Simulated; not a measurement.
**Single-point calculation of TaN**

TaN (P6₃/mmc, 12 atoms in the cell), set up with DFT, PBE, plane waves, norm-conserving potentials, Ueff = 3 eV on Ta d.

The structure was built on a prototype by a generator; it need not be a known phase.

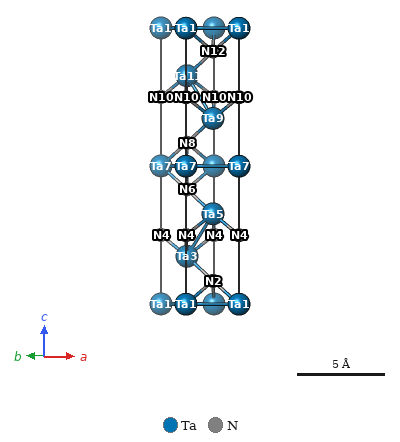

*The structure as given in the input (ball-and-stick view of the cell of the calculation, seen at an oblique angle; atoms are numbered from 1 in the order of the input).*

## Input
```yaml
crystal:
  lattice:
    - [3.0641463886, 0.0, 0.0]
    - [-1.5320731943, 2.6536286135, 0.0]
    - [0.0, 0.0, 15.9511554402]
  atoms:
    - { symbol: Ta, position: [0.0, 0.0, 0.0] }
    - { symbol: "N", position: [0.6666666667, 0.3333333333, 0.0843566208] }
    - { symbol: Ta, position: [0.3333333333, 0.6666666667, 0.1728365591] }
    - { symbol: "N", position: [0.0, 0.0, 0.25] }
    - { symbol: Ta, position: [0.6666666667, 0.3333333333, 0.3271634409] }
    - { symbol: "N", position: [0.3333333333, 0.6666666667, 0.4156433792] }
    - { symbol: Ta, position: [0.0, 0.0, 0.5] }
    - { symbol: "N", position: [0.3333333333, 0.6666666667, 0.5843566208] }
    - { symbol: Ta, position: [0.6666666667, 0.3333333333, 0.6728365591] }
    - { symbol: "N", position: [0.0, 0.0, 0.75] }
    - { symbol: Ta, position: [0.3333333333, 0.6666666667, 0.8271634409] }
    - { symbol: "N", position: [0.6666666667, 0.3333333333, 0.9156433792] }
kpoints:
  mp_grid: { grid: [21, 21, 6] }
hamiltonian:
  xc: pbe
  hubbard: { sites: [{ species: Ta, l: d, u_eff: 3.0 }], double_counting: fll }
  pseudopotentials: { kind: nc, accuracy: standard }
scf:
  occupations: { method: gaussian, width: 0.1 }
output:
  forces: true
  eigenvalues: true
  stress: true
```

Command:
```bash
dft run input.yaml --threads 1 --pin off --max-ram 2560MiB --backend cpu --events-out ev --progress --plain --runs-dir out
```

## Log
```
Engine: dft, aarch64-unknown-linux-gnu
Pseudopotentials: kind: nc
Pseudopotential: Ta, nc, valence charge 13, recommended cutoff 789.130201 eV (normal), Ta.nc.paw (PseudoDojo's, or run here from an input of PseudoDojo's; its table is named by hamiltonian.pseudopotentials.accuracy)
Pseudopotential: N, nc, valence charge 5, recommended cutoff 1142.878222 eV (normal), N.nc.paw (PseudoDojo's, or run here from an input of PseudoDojo's; its table is named by hamiltonian.pseudopotentials.accuracy)
Functional definition: PBE
  parameter kappa = 0.804
  parameter beta = 0.06672455060314922
  exchange = pbe_x(kappa = kappa, mu = beta*pi^2/3)
  correlation = pbe_c(beta = beta)
Error: memory limit exceeded: the `cold-start seed` phase needs 5.36 GiB against the run's memory maximum of 2.50 GiB; largest carriers: hubbard atomic tables 2.74 GiB, wavefunctions 2.15 GiB, unmodelled-tail allowance 0.28 GiB, plane-wave basis 0.13 GiB, ion tables 0.04 GiB; this run sums exchange and correlation above basis.xc_grid: 1 (its plan line states the level, which a resume's fixed deck keeps): xc box scratch, where this phase holds it, is freed by typing basis.xc_grid: 1 where that is served, the dense box, on which forces and the stress change with where the atoms sit on the grid; above 1 it holds sets of fields, each of the dense FFT grid's size, one where xc_sum_sets_ram_shed is told, and more where that grid is small for the threads, which a lower --threads can ease, or where more sets divide its points along the first axis more evenly among the threads; basis.xc_grid: 2 can take less where it holds more than four sets; beside a kernel that the sum folds it holds no such fields, which stand under nonlocal-correlation fold; on files that bring a core charge a lower level frees more under converged xc re-evaluation or converged xc re-evaluation excess, where this phase holds it, and far more under ion tables or, behind the SCF, source scf tables, which hold that charge on the exchange–correlation grid, the cube of the level in points for each point of the dense grid (where the key is left out runs that use forces, runs that use the stress, dielectric runs by a finite field, finite-displacement phonons, runs of phonons.displacement_patterns under a GGA or a meta-GGA, phonons by method: dfpt, dielectric runs by the response, runs on support functions, runs on PAW files under a meta-GGA or a hybrid on one, runs at kind: all_electron or under a hybrid on a GGA, runs under a text's formulas of a gradient, and runs on PAW files that evaluate rPW86 or Becke's exchange or LYP's correlation can take a finer level, which can go by the root key accuracy; a number is taken as typed; a frozen pass over a finer state takes that state's level too); a lower level also moves a phonon response's frequencies, a U that a linear-response series measures and a field's Born charges, by the response (dielectric, § Limitations, in the input reference) or by a finite field; with basis.ecutrho_ratio left out a phonons.method: dfpt run under a GGA can take a denser grid at level 1, and more memory; under checkpoint.post_process_only, output.atomic_orbital_hamiltonian's pass stands at its saved state's level: that level is lowered only in the run that saves the state, and a lower --threads takes less chiefly on a dense grid that is small for the threads; a later phase of this entry needs more than this one; wavefunction blocks cannot be spilled: the DFT+U terms tabulate every k-point at once
with nothing else changed it takes a maximum of at least 5.36 GiB, with nothing to spare, and 5.90 GiB leaves up to a tenth: --max-ram 5.90GiB where that set the maximum, else more of the term that did, and with no share typed, where 5.90 GiB is over 0.88 of the host's memory or its container's limit, a share of 0.88 or more that holds the maximum too (--max-ram-frac F), where one does; The budget is ten elevenths of this run's memory maximum, which was set by `override`, `--max-ram`. Only more of that lifts it, as far as the next of its terms, where there is one: `probe`, the memory found free on the host or within its container's limit (plus what this process already holds); `hard-limit-fraction`, `--max-ram-frac`'s share of the host's memory or its container's limit, at most the whole. Or run on fewer --threads (every phase holds memory for each worker), or reduce the deck (k-points, bands, cutoff, basis.xc_grid; a resume cannot: its deck is fixed); --dry-run prints the memory plan (there is none under scf.eigensolver.kind: dense, nor of a phonons: deck that is refused for the q-mesh of its integrals; under relax.cell it leaves out what runs after the relaxation; the manual's page Python interface lists what else it leaves out, under The engine at run.memory_plan())
```

## What the run reported

- outcome: refused by the program
- space group (tolerance 0.01 Å): P6₃/mmc (194)
- hardware: 1 thread of Arm Neoverse V2, 24 GiB of memory available, shared host

## What went wrong

Settings chosen away from the usual ones: hamiltonian.hubbard set to {"sites": [{"species": "Ta", "l": "d", "u_eff": 3.0}], "double_counting": "fll"}; hamiltonian.pseudopotentials set to {"kind": "nc", "accuracy": "standard"}; basis.ecutwfc removed. The program refused the input: “memory limit exceeded: the `cold-start seed` phase needs 5.36 GiB against the run's memory maximum of 2.50 GiB; largest carriers: hubbard atomic tables 2.74 GiB, wavefunctions 2.15 GiB, unmodelled-tail allowance 0.28 GiB, plane-wave basis 0.13 GiB, ion tables 0.04 GiB …”

Timing: the run behind this (12 atoms in its input) lasted 10 s of wall time on one thread of Arm Neoverse V2. The machine was shared, so the time is rough. The program was a development build.
